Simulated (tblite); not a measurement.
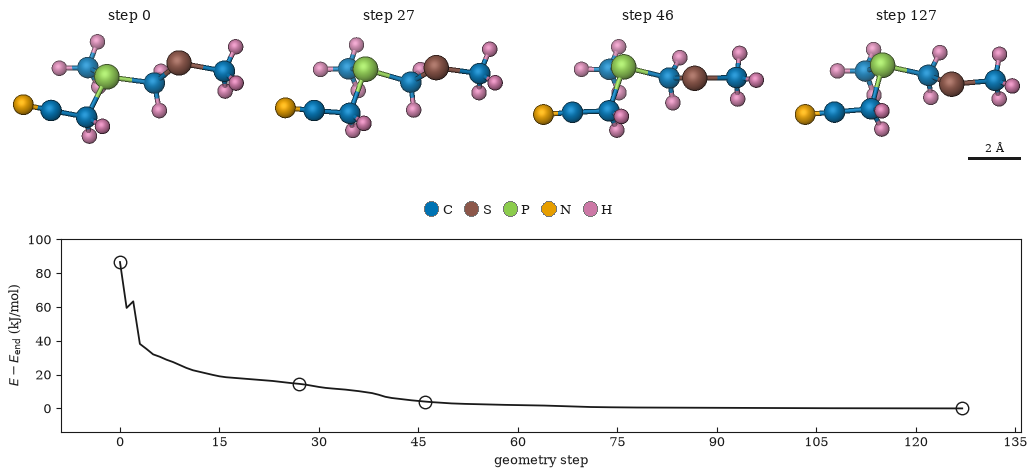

Frames of a relaxation of C₅H₁₀NPS, marked on the history of the run. The picture is a ball-and-stick view, seen from a free direction.

All numbers below come from GFN2-xTB geometry optimisation, gas phase (tblite). 

Q: Describe the path.

A: After 127 geometry steps the energy has fallen by 86.7 kJ/mol. The largest moves after the best rigid fit, 0.87 Å, are those of S and H atoms. By element the largest moves are S 0.87 Å, H 0.87 Å, N 0.61 Å, P 0.46 Å, C 0.45 Å. Among the contacts that change: C–S 1.780 → 1.824 Å, C–H 1.124 → 1.087 Å, C–C 1.451 → 1.432 Å, C–S 1.830 → 1.814 Å. Bond angles that change, for instance: C–P–C 110.6° → 96.5°, C–P–C 107.1° → 97.3°, C–P–C 107.4° → 98.0°. Groups turn about C–S by about 50°, C–P by about 50°. From step 0 to 27: the P atom moves most (0.33 Å), energy −72.1 kJ/mol. From step 27 to 46: an H atom moves most (0.55 Å), energy −10.5 kJ/mol. From step 46 to 127: an H atom moves most (0.37 Å), energy −4.06 kJ/mol.

Timing: the GFN2-xTB geometry optimisation behind this (18 atoms in its input) took 1.6 s (wall time) on one thread of Arm Neoverse N1, with a peak memory of 0.18 GiB. The host was shared, so the time is rough.
